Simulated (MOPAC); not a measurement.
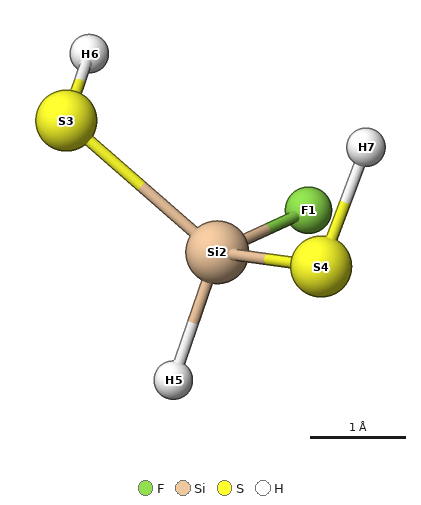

*The structure as given in the input (ball-and-stick view, seen at a tilt; atoms are numbered from 1 in the order of the input).*

SiH₃S₂F: frequency calculation (part 1 of 2)

System: SiH₃S₂F, SMILES F[SiH](S)S.
Method: PM6-DH+, closed shell, dispersion DH+ (MOPAC 23.2.5).

The geometry was optimised with PM6-DH+.

## The program's output
```
MOPAC v23.2.5
PM6-DH+ CALCULATION RESULTS

 *  PM6-DH+    - CORRECT DISPERSION AND HYDROGEN BOND TERMS USING PM6-DH+
 *  FORCE      - FORCE CALCULATION SPECIFIED
 *  THREADS=1  - MULTI-THREADING NOT USED
 *  AUX        - OUTPUT AUXILIARY INFORMATION
 *  THERMO     - THERMODYNAMIC QUANTITIES TO BE CALCULATED
PM6-DH+ THERMO(200,600,200) FORCE AUX(PRECISION=9) THREADS=1
 FH3S2Si frequencies

   ATOM   CHEMICAL          X               Y               Z
  NUMBER   SYMBOL      (ANGSTROMS)     (ANGSTROMS)     (ANGSTROMS)

     1       F         -0.89560500  *  -1.30334200  *   0.10611400  *
     2      Si          0.11104700  *  -0.12561500  *  -0.15423900  *
     3       S          0.88316600  *   0.39692200  *   1.73752200  *
     4       S         -0.86575500  *   1.39810300  *  -1.21425000  *
     5       H          1.15152900  *  -0.60206400  *  -1.04370800  *
     6       H          0.39230200  *  -0.59039500  *   2.52995700  *
     7       H         -1.86982700  *   1.77970100  *  -0.38724100  *

          CARTESIAN COORDINATES

    NO.       ATOM           X           Y           Z

     1         F         -0.8956     -1.3033      0.1061
     2        Si          0.1110     -0.1256     -0.1542
     3         S          0.8832      0.3969      1.7375
     4         S         -0.8658      1.3981     -1.2143
     5         H          1.1515     -0.6021     -1.0437
     6         H          0.3923     -0.5904      2.5300
     7         H         -1.8698      1.7797     -0.3872

 "Third-Generation Hydrogen-Bonding Corrections for Semiempirical QM Methods and Force Fields"

           Empirical Formula: H3 F Si S2  =     7 atoms

      MOLECULAR POINT GROUP   :   C1

      RHF CALCULATION, NO. OF DOUBLY OCCUPIED LEVELS = 13

          *********************************************
          *                                           *
          *                 WARNING                   *
          *                                           *
          *********************************************

          Dispersion parameters missing for Silicon

          *********************************************
          *                                           *
          *              END OF WARNING               *
          *                                           *
          *********************************************

          HEAT OF FORMATION =    -124.169490 KCALS/MOLE

          CARTESIAN COORDINATE DERIVATIVES

   NUMBER  ATOM         X            Y            Z

     1       F      0.000135     0.000265    -0.001245
     2      Si      0.000259     0.001210    -0.000513
     3       S     -0.001732     0.000582    -0.004570
     4       S      0.000090     0.002766    -0.002595
     5       H     -0.001286     0.000045     0.000013
     6       H      0.001703    -0.001421     0.004684
     7       H      0.000827    -0.003450     0.004226

 DIPOLE           X         Y         Z       TOTAL
 POINT-CHG.    -0.519     0.229     0.630     0.848
 HYBRID         0.021     0.394    -0.878     0.962
 SUM           -0.498     0.622    -0.248     0.835

          GRADIENT NORM =   0.01005

          MOLECULAR WEIGHT =  114.23

          ROTATIONAL CONSTANTS IN CM(-1)

          A =    0.16682321   B =    0.07413561   C =    0.05587823

           PRINCIPAL MOMENTS OF INERTIA IN UNITS OF 10**(-40)*GRAM-CM**2

          A =      167.7989   B =      377.5885   C =      500.9599

          ORIENTATION OF MOLECULE IN FORCE CALCULATION

    NO.       ATOM         X         Y         Z

     1          F      -1.6652   -0.2561    0.4614
     2         Si      -0.0941   -0.2561    0.4614
     3          S       0.4788    1.7736    0.4614
     4          S       0.5979   -1.4187   -1.1413
     5          H       0.3628   -0.9409    1.6543
     6          H      -0.7071    2.4061    0.6541
     7          H       0.1036   -0.7921   -2.2371

    FIRST DERIVATIVES WILL BE USED IN THE CALCULATION OF SECOND DERIVATIVES

          ESTIMATED TIME TO COMPLETE CALCULATION =        0.66 SECONDS

    FOR POINT-GROUP C1   THERE ARE   1 UNIQUE SYMMETRY FUNCTIONS.

 STEP:   1 TIME =     0.01 SECS, INTEGRAL =      0.01 TIME LEFT: 172799.98
 STEP:   2 TIME =     0.01 SECS, INTEGRAL =      0.02 TIME LEFT: 172799.97
 STEP:   3 TIME =     0.01 SECS, INTEGRAL =      0.02 TIME LEFT: 172799.96
 STEP:   4 TIME =     0.02 SECS, INTEGRAL =      0.04 TIME LEFT: 172799.95
 STEP:   5 TIME =     0.01 SECS, INTEGRAL =      0.05 TIME LEFT: 172799.94
 STEP:   6 TIME =     0.01 SECS, INTEGRAL =      0.05 TIME LEFT: 172799.93
 STEP:   7 TIME =     0.01 SECS, INTEGRAL =      0.06 TIME LEFT: 172799.92
 STEP:   8 TIME =     0.01 SECS, INTEGRAL =      0.07 TIME LEFT: 172799.91
 STEP:   9 TIME =     0.01 SECS, INTEGRAL =      0.08 TIME LEFT: 172799.91
 STEP:  10 TIME =     0.01 SECS, INTEGRAL =      0.09 TIME LEFT: 172799.90
 STEP:  11 TIME =     0.01 SECS, INTEGRAL =      0.09 TIME LEFT: 172799.89
 STEP:  12 TIME =     0.02 SECS, INTEGRAL =      0.11 TIME LEFT: 172799.88
 STEP:  13 TIME =     0.01 SECS, INTEGRAL =      0.12 TIME LEFT: 172799.87
 STEP:  14 TIME =     0.01 SECS, INTEGRAL =      0.12 TIME LEFT: 172799.86
 STEP:  15 TIME =     0.01 SECS, INTEGRAL =      0.13 TIME LEFT: 172799.85
 STEP:  16 TIME =     0.01 SECS, INTEGRAL =      0.14 TIME LEFT: 172799.84
 STEP:  17 TIME =     0.01 SECS, INTEGRAL =      0.15 TIME LEFT: 172799.84
 STEP:  18 TIME =     0.01 SECS, INTEGRAL =      0.16 TIME LEFT: 172799.83
 STEP:  19 TIME =     0.01 SECS, INTEGRAL =      0.16 TIME LEFT: 172799.82
 STEP:  20 TIME =     0.01 SECS, INTEGRAL =      0.17 TIME LEFT: 172799.81
 STEP:  21 TIME =     0.02 SECS, INTEGRAL =      0.19 TIME LEFT: 172799.80

(To convert to Hartree/Bohr^2, multiply by (10^(-21) x N x a0^2)/(4.184 x 627.51) =  0.0642)

           FORCE MATRIX IN MILLIDYNES/ANGSTROM

                  F  1      Si  2       S  3       S  4       H  5       H  6
 ------------------------------------------------------------------------------
     F    1   3.240956
    Si    2   3.218907   7.552801
     S    3   0.179775   2.312666   5.007848
     S    4   0.147348   2.401608   0.139788   5.089610
     H    5   0.189207   2.661293   0.127987   0.191866   2.687250
     H    6   0.048470   0.249514   3.992250   0.023520   0.025874   4.069546
     H    7   0.017016   0.230315   0.015998   4.027564   0.054286   0.004801

                  H  7
 ------------------
     H    7   4.099103

          HEAT OF FORMATION =    -124.169490 KCALS/MOLE

          ZERO POINT ENERGY      18.106 KCAL/MOL

           NORMAL COORDINATE ANALYSIS (Total motion = 1 Angstrom)

   Root No.       1         2         3         4         5         6         7         8

                 1 A       2 A       3 A       4 A       5 A       6 A       7 A       8 A

                  83.3     135.7     176.7     194.6     216.3     440.6     546.5     574.1

           1   -0.0283    0.0344    0.0191   -0.0223    0.0672   -0.0795    0.0066   -0.0083
           2    0.0051    0.0092    0.0604    0.1326    0.0937   -0.0035    0.0007   -0.0008
           3    0.0126   -0.0458    0.0308    0.0856   -0.0908    0.0066    0.0064    0.0102
           4   -0.0304    0.0336    0.0185   -0.0173    0.0640   -0.0249   -0.0025    0.0054
           5   -0.0113    0.0170   -0.0070   -0.0325   -0.0648   -0.0521    0.0782   -0.0428
           6    0.0136   -0.0222   -0.0258   -0.0333    0.1064    0.0976    0.0094   -0.0607
           7    0.0134   -0.0225   -0.0363   -0.0322   -0.0549    0.0315   -0.0163    0.0139
           8   -0.0244    0.0343    0.0138   -0.0353   -0.0355    0.1142   -0.0569    0.0257
           9   -0.0513    0.0348    0.0123    0.0071   -0.0382   -0.0003    0.0062    0.0022
          10    0.0292   -0.0184   -0.0052    0.0709   -0.0322    0.0468    0.0193   -0.0006
          11    0.0333   -0.0459   -0.0484   -0.0027    0.0371   -0.0735   -0.0325    0.0060
          12    0.0087    0.0016   -0.0106   -0.0212   -0.0074   -0.0979   -0.0305    0.0347
          13   -0.0810    0.0391   -0.0000    0.0179   -0.0367   -0.1831   -0.0382   -0.0706
          14   -0.0281    0.0281   -0.0408   -0.0531   -0.0766    0.0046    0.3434    0.0075
          15    0.0224   -0.0183   -0.0375   -0.0579    0.1353    0.1877    0.1702   -0.0028
          16    0.1189   -0.0148   -0.0454   -0.0540   -0.1050    0.0171    0.0314   -0.1065
          17   -0.0534   -0.0401   -0.0532   -0.0278   -0.1197    0.0839    0.0328   -0.1869
          18    0.7015    0.3333    0.1852   -0.1532   -0.0579   -0.0058    0.0129   -0.0125
          19   -0.0114   -0.3089    0.4898   -0.2934   -0.1381   -0.1306   -0.1443   -0.2398
          20    0.0184   -0.2659    0.2491   -0.3039    0.1832    0.1330    0.2731    0.3788
          21    0.0176    0.0070   -0.0632   -0.0273    0.1194    0.0949    0.2067    0.3376

   Root No.       9        10        11        12        13        14        15

                 9 A      10 A      11 A      12 A      13 A      14 A      15 A

                 600.0     653.3     761.3     811.5    2151.0    2655.0    2665.6

           1    0.0480   -0.1102    0.0251    0.0647    0.0013   -0.0003   -0.0001
           2    0.0036    0.0094    0.0086    0.0055    0.0001    0.0001    0.0000
           3   -0.0006   -0.0183   -0.0034   -0.0128   -0.0002    0.0000   -0.0000
           4   -0.0198    0.0558   -0.0262   -0.0782   -0.0119    0.0001    0.0002
           5   -0.0316   -0.0074   -0.0529    0.0101    0.0162    0.0009   -0.0002
           6   -0.0151    0.0051   -0.0129    0.0249   -0.0279    0.0001   -0.0007
           7   -0.0195   -0.0040    0.0081    0.0092    0.0001   -0.0242   -0.0019
           8    0.0052   -0.0076    0.0131    0.0069   -0.0000    0.0130    0.0011
           9    0.0023    0.0005    0.0052   -0.0018   -0.0000    0.0039    0.0003
          10    0.0000    0.0008   -0.0077    0.0108    0.0001    0.0008   -0.0100
          11   -0.0009   -0.0005    0.0152   -0.0141   -0.0002   -0.0011    0.0127
          12    0.0088    0.0071    0.0028   -0.0075   -0.0004    0.0018   -0.0225
          13    0.0130    0.5482    0.1718    0.4420    0.3044   -0.0014   -0.0024
          14   -0.0326    0.0809    0.5637   -0.1037   -0.4474   -0.0018    0.0030
          15   -0.0298   -0.1293    0.2588   -0.2456    0.7918    0.0011    0.0026
          16    0.3181    0.0776   -0.0210   -0.0763   -0.0016    0.7727    0.0608
          17    0.5981    0.1253   -0.0488   -0.1506    0.0001   -0.4355   -0.0342
          18    0.0137    0.0382    0.0196    0.0080    0.0011   -0.1260   -0.0095
          19   -0.0650   -0.0023    0.0947   -0.0444   -0.0015   -0.0249    0.3177
          20    0.1087    0.0784   -0.1044    0.0980    0.0020    0.0318   -0.3994
          21    0.0959    0.0525   -0.1104    0.0816    0.0012   -0.0578    0.7343

           MASS-WEIGHTED COORDINATE ANALYSIS (NORMAL COORDINATES)

   Root No.       1         2         3         4         5         6         7         8

                 1 A       2 A       3 A       4 A       5 A       6 A       7 A       8 A

                  83.3     135.7     176.7     194.6     216.3     440.6     546.5     574.1

           1   -0.1424    0.1981    0.1071   -0.0964    0.2528   -0.2737    0.0355   -0.0468
           2    0.0255    0.0530    0.3375    0.5731    0.3523   -0.0119    0.0037   -0.0043
           3    0.0633   -0.2636    0.1723    0.3701   -0.3413    0.0227    0.0342    0.0578
           4   -0.1863    0.2352    0.1259   -0.0909    0.2923   -0.1041   -0.0163    0.0372
           5   -0.0690    0.1193   -0.0474   -0.1709   -0.2960   -0.2180    0.5117   -0.2940
           6    0.0830   -0.1553   -0.1752   -0.1750    0.4862    0.4087    0.0617   -0.4166
           7    0.0875   -0.1683   -0.2639   -0.1805   -0.2679    0.1407   -0.1140    0.1021
           8   -0.1595    0.2563    0.1005   -0.1980   -0.1732    0.5105   -0.3974    0.1887
           9   -0.3354    0.2604    0.0890    0.0400   -0.1863   -0.0012    0.0434    0.0163
          10    0.1911   -0.1374   -0.0378    0.3980   -0.1573    0.2091    0.1352   -0.0047
          11    0.2175   -0.3434   -0.3514   -0.0152    0.1811   -0.3285   -0.2271    0.0438
          12    0.0566    0.0121   -0.0769   -0.1190   -0.0362   -0.4377   -0.2131    0.2548
          13   -0.0939    0.0518   -0.0000    0.0179   -0.0318   -0.1452   -0.0473   -0.0918
          14   -0.0325    0.0372   -0.0526   -0.0529   -0.0663    0.0037    0.4256    0.0097
          15    0.0260   -0.0242   -0.0483   -0.0576    0.1171    0.1489    0.2109   -0.0036
          16    0.1379   -0.0196   -0.0585   -0.0538   -0.0909    0.0136    0.0389   -0.1386
          17   -0.0620   -0.0532   -0.0685   -0.0277   -0.1037    0.0665    0.0406   -0.2431
          18    0.8134    0.4422    0.2385   -0.1525   -0.0502   -0.0046    0.0159   -0.0162
          19   -0.0132   -0.4099    0.6309   -0.2922   -0.1196   -0.1035   -0.1789   -0.3119
          20    0.0213   -0.3529    0.3209   -0.3026    0.1586    0.1054    0.3385    0.4927
          21    0.0204    0.0093   -0.0814   -0.0272    0.1033    0.0752    0.2563    0.4391

   Root No.       9        10        11        12        13        14        15

                 9 A      10 A      11 A      12 A      13 A      14 A      15 A

                 600.0     653.3     761.3     811.5    2151.0    2655.0    2665.6
```

Run time: the MOPAC run behind this (7 atoms in its input) took 0.26 s (wall time) on one thread of Arm Neoverse V2. The command was `mopac input.mop`. The host was shared with other jobs.
